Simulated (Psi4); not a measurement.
**Single-point calculation of C2H5GeN (charge +1)**

- system: C2H5GeN, charge +1, multiplicity 2
- method: PBE/def2-SVPD, UKS (Psi4 1.11)

The geometry was optimised with PBE/def2-SVPD.

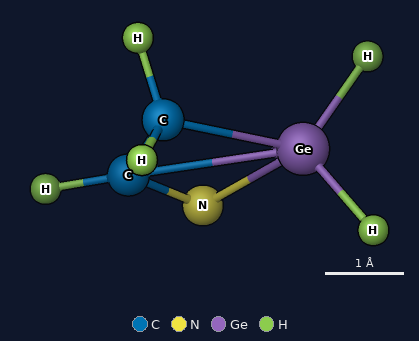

Fig. 1: The input geometry (ball-and-stick view, seen at a tilt). Sticks mark near contacts. Bond lengths as drawn: C–C 1.52 Å, C–Ge 2.01 to 2.33 Å, C–H 1.11 Å, C–N 1.30 Å, Ge–H 1.55 Å and Ge–N 1.94 Å.

## Input (calc.py)
```python
import psi4

psi4.set_memory(1600000000)
psi4.set_num_threads(1)
psi4.set_output_file('output.dat', False)

molecule = psi4.geometry("""
1 2
C     -0.200408    -0.562295    -1.087682
N      1.042731    -0.202021    -1.158199
Ge     0.908656     0.565568     0.619972
C     -0.902841    -0.193030     0.208832
H     -0.695612    -1.101130    -1.928452
H      1.067376     2.106526     0.682039
H      1.773351    -0.131687     1.701516
H     -1.747202     0.515010     0.090927
H     -1.251156    -1.058042     0.807657
symmetry c1
""")

psi4.set_options({
    'basis': 'def2-SVPD',
    'reference': 'uks',
})

e_tot = psi4.energy('pbe')
print(f'pbe energy: {e_tot:.10f} Eh')
```

Run on 1 thread of Intel Xeon @ 2.50GHz (Skylake/Cascade Lake), 160 GiB of memory available, shared host.

Command:
```bash
python calc.py
```

## Log
```
Psi4 1.11 release

   => Loading Basis Set <=

    Name: DEF2-SVPD
    Role: ORBITAL
    Keyword: BASIS

         ---------------------------------------------------------
                                   SCF
                              UKS Reference
                        1 Threads,   1525 MiB Core
         ---------------------------------------------------------

  ==> Geometry <==

    Molecular point group: c1
    Full point group: C1

    Geometry (in Angstrom), charge = 1, multiplicity = 2:

       Center              X                  Y                   Z               Mass
    ------------   -----------------  -----------------  -----------------  -----------------
         C           -0.778977593180    -0.820905028228    -1.262341746420    12.000000000000
         N            0.464161406820    -0.460631028228    -1.332858746420    14.003074004430
         GE           0.330086406820     0.306957971772     0.445312253580    73.921177761000
         C           -1.481410593180    -0.451640028228     0.034172253580    12.000000000000
         H           -1.274181593180    -1.359740028228    -2.103111746420     1.007825032230
         H            0.488806406820     1.847915971772     0.507379253580     1.007825032230
         H            1.194781406820    -0.390297028228     1.526856253580     1.007825032230
         H           -2.325771593180     0.256399971772    -0.083732746420     1.007825032230
         H           -1.829725593180    -1.316652028228     0.632997253580     1.007825032230

  Running in c1 symmetry.

  Rotational constants: A =      0.34685  B =      0.15748  C =      0.11563 [cm^-1]
  Rotational constants: A =  10398.41375  B =   4721.04541  C =   3466.44965 [MHz]
  Nuclear repulsion =  258.686411949122714

  Charge       = 1
  Multiplicity = 2
  Electrons    = 55
  Nalpha       = 28
  Nbeta        = 27

  ==> Algorithm <==

  SCF Algorithm Type is DF.
  DIIS enabled.
  MOM disabled.
  Fractional occupation disabled.
  Guess Type is SAD.
  Energy threshold   = 1.00e-06
  Density threshold  = 1.00e-06
  Integral threshold = 1.00e-12

  ==> Primary Basis <==

  Basis Set: DEF2-SVPD
    Blend: DEF2-SVPD
    Number of shells: 58
    Number of basis functions: 138
    Number of Cartesian functions: 148
    Spherical Harmonics?: true
    Max angular momentum: 2

  ==> DFT Potential <==

   => LibXC <=

    Version 7.1.2

   => Composite Functional: PBE <=

    PBE GGA Exchange-Correlation Functional

    Deriv               =              1
    GGA                 =           TRUE
    Meta                =          FALSE

    Exchange Hybrid     =          FALSE
    MP2 Hybrid          =          FALSE

   => Exchange Functionals <=

    1.0000     XC_GGA_X_PBE

   => Correlation Functionals <=

    1.0000     XC_GGA_C_PBE

   => LibXC Density Thresholds  <==

    XC_GGA_C_PBE:  1.00E-12
    XC_GGA_X_PBE:  1.00E-15

   => Molecular Quadrature <=

    Radial Scheme          =       TREUTLER
    Pruning Scheme         =           NONE
    Nuclear Scheme         =       TREUTLER

    Blocking Scheme        =         OCTREE
    BS radius alpha        =              1
    Pruning alpha          =              1
    Radial Points          =             75
    Spherical Points       =            302
    Total Points           =         194744
    Total Blocks           =           1488
    Max Points             =            256
    Max Functions          =            137
    Weights Tolerance      =       1.00E-15

   => Loading Basis Set <=

    Name: (DEF2-SVPD AUX)
    Role: JKFIT
    Keyword: DF_BASIS_SCF

  ==> Integral Setup <==

  DFHelper Memory: AOs need 0.090 GiB; user supplied 0.457 GiB.
  SCF_SUBTYPE=INCORE selected. In-core MEM_DF algorithm will be used.
  Using in-core AOs.

  ==> MemDFJK: Density-Fitted J/K Matrices <==

    J tasked:                   Yes
    K tasked:                    No
    wK tasked:                   No
    Memory [MiB]:               467
    Algorithm:                 Core
    Schwarz Cutoff:           1E-12
    Mask sparsity (%):       0.3361
    Fitting Condition:        1E-10

   => Auxiliary Basis Set <=

  Basis Set: (DEF2-SVPD AUX)
    Blend: DEF2-UNIVERSAL-JKFIT
    Number of shells: 165
    Number of basis functions: 583
    Number of Cartesian functions: 742
    Spherical Harmonics?: true
    Max angular momentum: 5

  Cached 100.0% of DFT collocation blocks in 0.661 [GiB].

  Minimum eigenvalue in the overlap matrix is 2.6442677210E-04.
  Reciprocal condition number of the overlap matrix is 2.7799957873E-05.
    Using symmetric orthogonalization.

  ==> Pre-Iterations <==

  SCF Guess: Superposition of Atomic Densities via on-the-fly atomic UHF (no occupation information).

   -------------------------
    Irrep   Nso     Nmo
   -------------------------
     A        138     138
   -------------------------
    Total     138     138
   -------------------------

  ==> Iterations <==

                           Total Energy        Delta E     RMS |[F,P]|

   @DF-UKS iter SAD: -2206.83171033621011   -2.20683e+03   0.00000e+00
   @DF-UKS iter   1: -2208.26354292638280   -1.43183e+00   1.84619e-02 DIIS/ADIIS
   @DF-UKS iter   2: -2200.53637710865723    7.72717e+00   5.34023e-02 DIIS/ADIIS
   @DF-UKS iter   3: -2209.53487655836625   -8.99850e+00   7.15036e-03 DIIS/ADIIS
   @DF-UKS iter   4: -2209.33547780401932    1.99399e-01   5.08707e-03 DIIS/ADIIS
   @DF-UKS iter   5: -2209.73103124247427   -3.95553e-01   1.61710e-03 DIIS/ADIIS
   @DF-UKS iter   6: -2209.75141695539560   -2.03857e-02   6.52175e-04 DIIS/ADIIS
   @DF-UKS iter   7: -2209.75576924794041   -4.35229e-03   2.84840e-04 DIIS/ADIIS
   @DF-UKS iter   8: -2209.75639786533930   -6.28617e-04   1.27626e-04 DIIS/ADIIS
   @DF-UKS iter   9: -2209.75656987287675   -1.72008e-04   4.77422e-05 DIIS
   @DF-UKS iter  10: -2209.75659951016723   -2.96373e-05   1.34206e-05 DIIS
   @DF-UKS iter  11: -2209.75660213247738   -2.62231e-06   2.74118e-06 DIIS
   @DF-UKS iter  12: -2209.75660234144971   -2.08972e-07   9.72948e-07 DIIS
  Energy and wave function converged.

  ==> Post-Iterations <==

   Electrons on quadrature grid:
      Nalpha   =   27.9999887410 ; deviation = -1.126e-05
      Nbeta    =   26.9999893705 ; deviation = -1.063e-05
      Ntotal   =   54.9999781115 ; deviation = -2.189e-05

   @Spin Contamination Metric:   5.716317099E-03
   @S^2 Expected:                7.500000000E-01
   @S^2 Observed:                7.557163171E-01
   @S   Expected:                5.000000000E-01
   @S   Observed:                5.000000000E-01

    Orbital Energies [Eh]
    ---------------------

    Alpha Occupied:

       1A   -397.267268     2A    -49.396281     3A    -44.025372
       4A    -44.022805     5A    -44.022234     6A    -14.309176
       7A    -10.215411     8A    -10.151385     9A     -6.215927
      10A     -4.439076    11A     -4.431354    12A     -4.428990
      13A     -1.344531    14A     -1.341327    15A     -1.338633
      16A     -1.333995    17A     -1.333695    18A     -1.105895
      19A     -0.882833    20A     -0.775104    21A     -0.685500
      22A     -0.657869    23A     -0.627448    24A     -0.609352
      25A     -0.548128    26A     -0.517648    27A     -0.504788
      28A     -0.492018

    Alpha Virtual:

      29A     -0.311863    30A     -0.246522    31A     -0.203180
      32A     -0.178982    33A     -0.156192    34A     -0.135243
      35A     -0.129942    36A     -0.095555    37A     -0.090967
      38A     -0.075530    39A     -0.065343    40A     -0.059026
      41A     -0.043370    42A     -0.032163    43A     -0.019507
      44A     -0.008117    45A      0.003457    46A      0.019632
      47A      0.049619    48A      0.052388    49A      0.055305
      50A      0.062789    51A      0.075559    52A      0.100598
      53A      0.115962    54A      0.119858    55A      0.123947
      56A      0.125221    57A      0.146087    58A      0.162216
      59A      0.164139    60A      0.172074    61A      0.176658
      62A      0.180621    63A      0.186041    64A      0.203756
      65A      0.231619    66A      0.233626    67A      0.242897
      68A      0.248759    69A      0.274189    70A      0.293913
      71A      0.312252    72A      0.315128    73A      0.331627
      74A      0.335532    75A      0.356015    76A      0.365185
      77A      0.376715    78A      0.399730    79A      0.415767
      80A      0.431354    81A      0.495214    82A      0.527001
      83A      0.549131    84A      0.549362    85A      0.566361
      86A      0.627739    87A      0.628180    88A      0.656449
      89A      0.677375    90A      0.693035    91A      0.729805
      92A      0.769302    93A      0.774225    94A      0.783627
      95A      0.807115    96A      0.851492    97A      0.864804
      98A      0.928859    99A      0.973794   100A      0.982317
     101A      1.026811   102A      1.162109   103A      1.220747
     104A      1.242930   105A      1.289073   106A      1.400041
     107A      1.426645   108A      1.439020   109A      1.451915
     110A      1.470489   111A      1.537895   112A      1.585274
     113A      1.594784   114A      1.605960   115A      1.620350
     116A      1.638951   117A      1.699047   118A      1.743364
     119A      1.804713   120A      1.817730   121A      1.843918
     122A      2.038934   123A      2.049886   124A      2.062068
     125A      2.143730   126A      2.187697   127A      2.221833
     128A      2.329863   129A      2.350505   130A      2.394886
     131A      2.396287   132A      2.453708   133A      2.482580
     134A      2.496755   135A      2.675857   136A      2.734534
     137A      2.825962   138A      2.894195

    Beta Occupied:

       1A   -397.267131     2A    -49.396107     3A    -44.024983
       4A    -44.022664     5A    -44.022149     6A    -14.293327
       7A    -10.216300     8A    -10.148511     9A     -6.215584
      10A     -4.438328    11A     -4.431168    12A     -4.428841
      13A     -1.342967    14A     -1.340715    15A     -1.338018
      16A     -1.333797    17A     -1.333555    18A     -1.085369
      19A     -0.869437    20A     -0.766444    21A     -0.670784
      22A     -0.644402    23A     -0.623603    24A     -0.595607
      25A     -0.538450    26A     -0.503036    27A     -0.487616

    Beta Virtual:

      28A     -0.452112    29A     -0.305977    30A     -0.237471
      31A     -0.198167    32A     -0.177639    33A     -0.153406
      34A     -0.132166    35A     -0.127727    36A     -0.094030
      37A     -0.085810    38A     -0.073910    39A     -0.062642
      40A     -0.057219    41A     -0.039699    42A     -0.031421
      43A     -0.014698    44A     -0.002197    45A      0.005381
      46A      0.026540    47A      0.054249    48A      0.054713
      49A      0.057573    50A      0.064306    51A      0.085605
      52A      0.103891    53A      0.116788    54A      0.122961
      55A      0.125967    56A      0.131839    57A      0.150715
      58A      0.163946    59A      0.166811    60A      0.174635
      61A      0.180269    62A      0.183422    63A      0.190822
      64A      0.207389    65A      0.234231    66A      0.237057
      67A      0.247635    68A      0.252473    69A      0.277537
      70A      0.295485    71A      0.314504    72A      0.322362
      73A      0.335101    74A      0.338346    75A      0.359940
      76A      0.370006    77A      0.381691    78A      0.404520
      79A      0.419586    80A      0.438038    81A      0.500221
      82A      0.527830    83A      0.554235    84A      0.556313
      85A      0.573616    86A      0.627893    87A      0.633346
      88A      0.663358    89A      0.682760    90A      0.700377
      91A      0.732665    92A      0.774566    93A      0.779168
      94A      0.790216    95A      0.808748    96A      0.852655
      97A      0.872663    98A      0.953237    99A      0.985063
     100A      0.986452   101A      1.032893   102A      1.186695
     103A      1.225020   104A      1.263506   105A      1.291078
     106A      1.402359   107A      1.428235   108A      1.443722
     109A      1.457720   110A      1.473821   111A      1.539528
     112A      1.589034   113A      1.597600   114A      1.612867
     115A      1.626235   116A      1.652723   117A      1.702553
     118A      1.745993   119A      1.818524   120A      1.825141
     121A      1.849304   122A      2.050667   123A      2.075649
     124A      2.083459   125A      2.176547   126A      2.206798
     127A      2.246148   128A      2.332245   129A      2.353439
     130A      2.404830   131A      2.407844   132A      2.457342
     133A      2.495829   134A      2.498754   135A      2.681835
     136A      2.741950   137A      2.845471   138A      2.917790

    Final Occupation by Irrep:
              A
    DOCC [    27 ]
    SOCC [     1 ]
    NA   [    28 ]
    NB   [    27 ]

  @DF-UKS Final Energy: -2209.75660234144971

   => Energetics <=

    Nuclear Repulsion Energy =            258.6864119491227143
    One-Electron Energy =               -3574.8488610917224833
    Two-Electron Energy =                1204.1459137852807544
    DFT Exchange-Correlation Energy =     -97.7400669841310759
    Empirical Dispersion Energy =           0.0000000000000000
    VV10 Nonlocal Energy =                  0.0000000000000000
    Total Energy =                      -2209.7566023414497067

  UHF NO Occupations:
  HONO-2 :   26  A 1.9993834
  HONO-1 :   27  A 1.9981927
  HONO-0 :   28  A 1.0000000
  LUNO+0 :   29  A 0.0018073
  LUNO+1 :   30  A 0.0006166
  LUNO+2 :   31  A 0.0002072
  LUNO+3 :   32  A 0.0001281

Computation Completed

Properties will be evaluated at   0.000000,   0.000000,   0.000000 [a0]

Properties computed using the SCF density matrix

 Multipole Moments:

 ------------------------------------------------------------------------------------
     Multipole            Electronic (a.u.)      Nuclear  (a.u.)        Total (a.u.)
 ------------------------------------------------------------------------------------

 L = 1.  Multiply by 2.5417464519 to convert [e a0] to [Debye]
 Dipole X            :          5.5613808           -6.6074751           -1.0460942
 Dipole Y            :          3.2751691           -3.7783290           -0.5031598
 Dipole Z            :          3.3399654           -3.7202052           -0.3802398
 Magnitude           :                                                    1.2215012

 ------------------------------------------------------------------------------------

	total time  =         23 seconds =       0.38 minutes
```

## Standard output
```
pbe energy: -2209.7566023414 Eh
```

## Key numbers

- outcome: converged
- total energy: −2209.756602 hartree
- basis functions: 138
- ⟨S²⟩: 0.756
- wall time: 25 s
- peak memory: 0.98 GiB
